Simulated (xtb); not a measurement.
Frequency calculation, with input and output: CuN$_{2}$H$_{10}$O$_{2}$ (charge +2) (part 2 of 2)

CuN$_{2}$H$_{10}$O$_{2}$, charge +2, multiplicity 2; GFN2-xTB (xtb 6.7.1 later snapshot). The geometry was optimised with GFN2-xTB.

Geometry of the input (Å):
```
Cu -0.0978  -0.0976  0.0019
N  1.9448  -0.1449  -0.0138
H  2.2344  -1.1241  -0.0627
H  2.3600  0.2496  0.8312
H  2.3569  0.3313  -0.8171
N  -0.1396  1.9454  -0.0164
H  0.3595  2.3705  0.7660
H  -1.1163  2.2387  0.0541
H  0.2327  2.3441  -0.8793
O  -2.1425  -0.0535  0.0225
H  -2.6495  -0.3203  0.8036
H  -2.6633  -0.2852  -0.7608
O  -0.0595  -2.1426  0.0157
H  -0.3342  -2.6620  -0.7544
H  -0.2857  -2.6496  0.8095
```

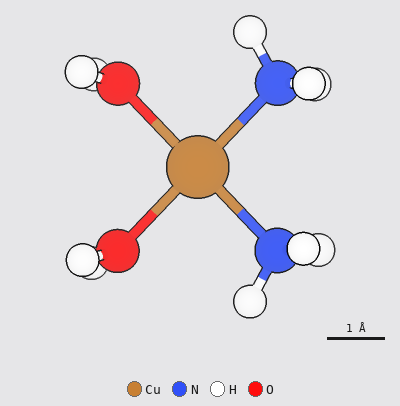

**Figure 1.** The structure (ball-and-stick view, seen on its broad side). Sticks mark near contacts.

## What the program printed, continued
```
 Mol. C6AA /au·bohr⁶  :       1580.939726
 Mol. C8AA /au·bohr⁸  :      50624.015226
 Mol. α(0) /au        :         68.814233

Wiberg/Mayer (AO) data.
largest (>0.10) Wiberg bond orders for each atom

 ---------------------------------------------------------------------------
     #   Z sym  total        # sym  WBO       # sym  WBO       # sym  WBO
 ---------------------------------------------------------------------------
     1  29      2.088 --     2      0.599     6      0.599    10      0.413
                            13      0.413
     2   7      3.458 --     5      0.924     4      0.924     3      0.918
                             1      0.599
     3   1      0.930 --     2      0.918
     4   1      0.933 --     2      0.924
     5   1      0.933 --     2      0.924
     6   7      3.458 --     7      0.924     9      0.924     8      0.918
                             1      0.599
     7   1      0.933 --     6      0.924
     8   1      0.930 --     6      0.918
     9   1      0.933 --     6      0.924
    10   8      2.172 --    12      0.852    11      0.852     1      0.413
    11   1      0.860 --    10      0.852
    12   1      0.860 --    10      0.852
    13   8      2.172 --    15      0.852    14      0.852     1      0.413
    14   1      0.860 --    13      0.852
    15   1      0.860 --    13      0.852
 ---------------------------------------------------------------------------

Topologies differ in total number of bonds
Writing topology from bond orders to xtbtopo.mol

molecular dipole:
                 x           y           z       tot (Debye)
 q only:       -0.238      -0.238       0.002
   full:       -0.503      -0.502       0.006       1.806
molecular quadrupole (traceless):
                xx          xy          yy          xz          yz          zz
 q only:        8.738       3.631       8.721      -0.133      -0.371     -17.459
  q+dip:        9.699       5.213       9.674      -0.130      -0.448     -19.374
   full:        9.232       5.295       9.204      -0.110      -0.448     -18.436

           -------------------------------------------------
          |               Frequency Printout                |
           -------------------------------------------------
 projected vibrational frequencies (cm⁻¹)
eigval :       -0.00    -0.00    -0.00    -0.00     0.00     0.00
eigval :       23.20    37.43    90.72   133.37   134.57   147.50
eigval :      152.35   159.56   177.12   182.65   339.02   359.28
eigval :      374.85   388.41   508.02   511.93   544.97   576.85
eigval :      607.64   610.23   623.21  1238.31  1264.02  1438.06
eigval :     1442.95  1448.62  1460.88  1461.43  1465.46  3348.24
eigval :     3349.67  3359.13  3366.13  3369.70  3372.68  3468.25
eigval :     3472.13  3493.61  3499.20
 reduced masses (amu)
    1:      3.94    2:      6.07    3:      4.26    4:      5.49    5:      7.35    6:      5.45
    7:      1.28    8:      1.98    9:      1.02   10:      4.37   11:      5.60   12:      4.99
   13:      1.05   14:      3.87   15:      1.09   16:      5.02   17:      1.31   18:      6.27
   19:      5.61   20:      3.97   21:      1.12   22:      1.12   23:      1.10   24:      1.12
   25:      1.15   26:      1.12   27:      1.14   28:      1.17   29:      1.16   30:      1.09
   31:      1.07   32:      1.09   33:      1.07   34:      1.07   35:      1.07   36:      1.06
   37:      1.08   38:      1.05   39:      1.09   40:      1.09   41:      1.04   42:      1.09
   43:      1.09   44:      1.04   45:      1.04
 IR intensities (km·mol⁻¹)
    1:      3.76    2:     20.19    3:      7.05    4:     14.68    5:     25.69    6:     15.91
    7:      0.00    8:      0.00    9:      7.89   10:      5.39   11:      0.70   12:      0.07
   13:      0.01   14:      5.79   15:     77.74   16:      3.20   17:    384.13   18:      6.40
   19:      0.77   20:    200.86   21:     69.39   22:     86.59   23:     43.21   24:      0.04
   25:     92.60   26:     49.21   27:    211.57   28:    148.88   29:    160.79   30:     75.11
   31:     34.01   32:    291.41   33:     23.48   34:     28.73   35:    176.65   36:    195.28
   37:     27.18   38:     13.05   39:      0.36   40:    144.00   41:    132.13   42:      0.22
   43:    343.00   44:     43.45   45:    219.80
 Raman intensities (Ä⁴*amu⁻¹)
    1:      0.00    2:      0.00    3:      0.00    4:      0.00    5:      0.00    6:      0.00
    7:      0.00    8:      0.00    9:      0.00   10:      0.00   11:      0.00   12:      0.00
   13:      0.00   14:      0.00   15:      0.00   16:      0.00   17:      0.00   18:      0.00
   19:      0.00   20:      0.00   21:      0.00   22:      0.00   23:      0.00   24:      0.00
Molecule has the following symmetry elements: (C2)
It seems to be the C2 point group
   25:      0.00   26:      0.00   27:      0.00   28:      0.00   29:      0.00   30:      0.00
   31:      0.00   32:      0.00   33:      0.00   34:      0.00   35:      0.00   36:      0.00
   37:      0.00   38:      0.00   39:      0.00   40:      0.00   41:      0.00   42:      0.00
   43:      0.00   44:      0.00   45:      0.00
 output can be read by thermo (or use thermo option).
 writing <g98.out> molden fake output.
 recommended (thermochemical) frequency scaling factor: 1.0
           -------------------------------------------------
          |             Thermodynamic Functions             |
           -------------------------------------------------

c2  symmetry found (for desy threshold:  0.10E+00) used in thermo

          ...................................................
          :                      SETUP                      :
          :.................................................:
          :  # frequencies                          39      :
          :  # imaginary freq.                       0      :
          :  linear?                             false      :
          :  only rotor calc.                    false      :
          :  symmetry                               c2      :
          :  rotational number                       2      :
          :  scaling factor                  1.0000000      :
          :  rotor cutoff                   50.0000000 cm⁻¹ :
          :  imag. cutoff                  -20.0000000 cm⁻¹ :
          :.................................................:

    mode    ω/cm⁻¹     T·S(HO)/kcal·mol⁻¹    T·S(FR)/kcal·mol⁻¹   T·S(vib)
   ------------------------------------------------------------------------
       1     23.20    -1.89024 (  4.43%)    -1.28308 ( 95.57%)    -1.30996
       2     37.43    -1.60727 ( 23.89%)    -1.14173 ( 76.11%)    -1.25296
       3     90.72    -1.08661 ( 91.55%)    -0.87981 (  8.45%)    -1.06914
       4    133.37    -0.86371 ( 98.06%)    -0.76574 (  1.94%)    -0.86181
       5    134.57    -0.85856 ( 98.13%)    -0.76307 (  1.87%)    -0.85677
       6    147.50    -0.80628 ( 98.70%)    -0.73592 (  1.30%)    -0.80536
       7    152.35    -0.78792 ( 98.85%)    -0.72634 (  1.15%)    -0.78721
       8    159.56    -0.76177 ( 99.04%)    -0.71265 (  0.96%)    -0.76131
       9    177.12    -0.70321 ( 99.37%)    -0.68174 (  0.63%)    -0.70308
      10    182.65    -0.68608 ( 99.44%)    -0.67262 (  0.56%)    -0.68600
   ------------------------------------------------------------------------

   temp. (K)  partition function   enthalpy   heat capacity  entropy
                                   cal/mol     cal/K/mol   cal/K/mol   J/K/mol
 298.15  VIB  0.514E+05             6055.672     32.081     38.656
         ROT  0.110E+06              888.727      2.981     26.057
         INT  0.568E+10             6944.399     35.062     64.713
         TR   0.473E+26             1481.212      4.968     40.582
         TOT                        8425.6114    40.0301   105.2952   440.5551

       T/K    H(0)-H(T)+PV         H(T)/Eh          T*S/Eh         G(T)/Eh
   ------------------------------------------------------------------------
    298.15    0.134271E-01    0.131895E+00    0.500291E-01    0.818656E-01
   ------------------------------------------------------------------------

         :::::::::::::::::::::::::::::::::::::::::::::::::::::
         ::                  THERMODYNAMIC                  ::
         :::::::::::::::::::::::::::::::::::::::::::::::::::::
         :: total free energy         -21.919627302991 Eh   ::
         ::.................................................::
         :: total energy              -22.001492946876 Eh   ::
         :: zero point energy           0.118467719380 Eh   ::
         :: G(RRHO) w/o ZPVE           -0.036602075495 Eh   ::
         :: G(RRHO) contrib.            0.081865643885 Eh   ::
         :::::::::::::::::::::::::::::::::::::::::::::::::::::

           -------------------------------------------------
          | TOTAL ENERGY              -22.001492946876 Eh   |
          | TOTAL ENTHALPY            -21.869598161015 Eh   |
          | TOTAL FREE ENERGY         -21.919627302991 Eh   |
          | GRADIENT NORM               0.000043769867 Eh/α |
          | HOMO-LUMO GAP               8.567185178584 eV   |
           -------------------------------------------------

------------------------------------------------------------------------
------------------------------------------------------------------------
 total:
 *  cpu-time:     0 d,  0 h,  0 min,  0.348 sec
 * ratio c/w:     1.000 speedup
 SCF:
 *  cpu-time:     0 d,  0 h,  0 min,  0.005 sec
 * ratio c/w:     1.000 speedup
 analytical hessian:
 *  cpu-time:     0 d,  0 h,  0 min,  0.335 sec
 * ratio c/w:     1.000 speedup
```

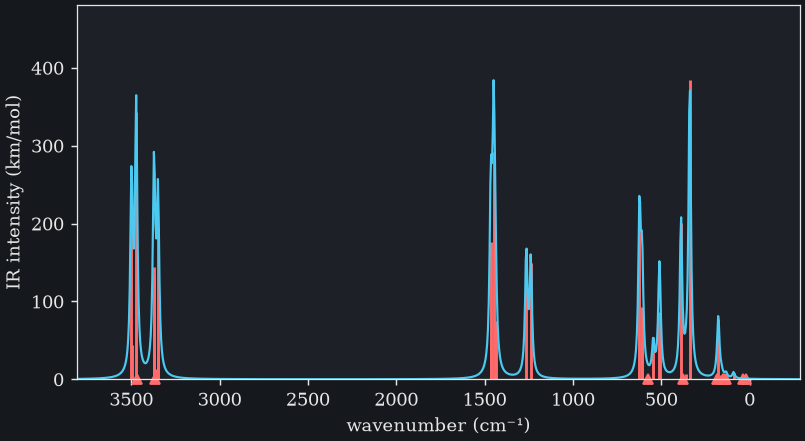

**Figure 2.** Harmonic infrared spectrum, unscaled: sticks (degenerate modes added up, dark ones marked on the axis) with a Lorentzian envelope of 16 cm⁻¹ full width, scaled to the tallest stick. 39 modes from 23 to 3499 cm⁻¹, none imaginary. The strongest line is at 339 cm⁻¹ (384 km/mol).

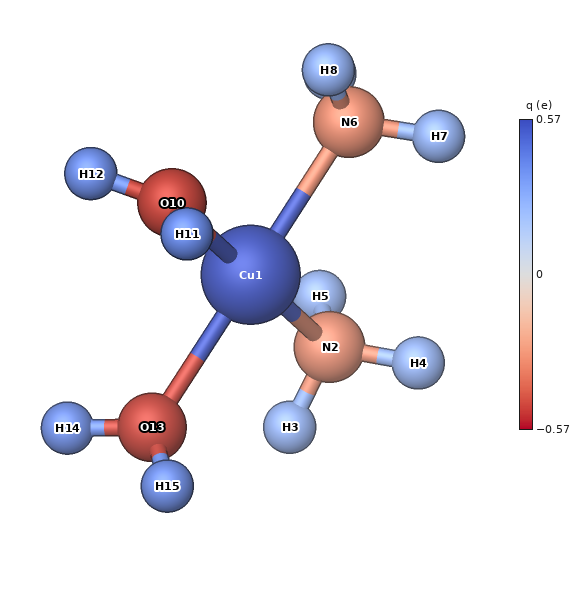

**Figure 3.** Mulliken charges, as the colour of each atom (ball-and-stick view, seen at a tilt; atoms are numbered from 1 in the order of the input). By element: Cu +0.54, N −0.32, H +0.26 to +0.37 and O −0.48 e.

## Summary

```csv
quantity,value
outcome,converged
electrons treated,41
total energy,−22.001493 hartree
dispersion energy,−0.005759 hartree
basis functions,36
zero-point energy,0.118468 hartree
"wavenumbers, lowest and highest",23 and 3499 cm⁻¹
peak memory,0.073 GiB
```

Settings noted for this run: method = gfn2-xtb; task = frequencies; x = {"hess_step": 0.005}; geo = {"prev": "A"}. Also noted for this run: no spin polarisation: high-spin states lie too high.
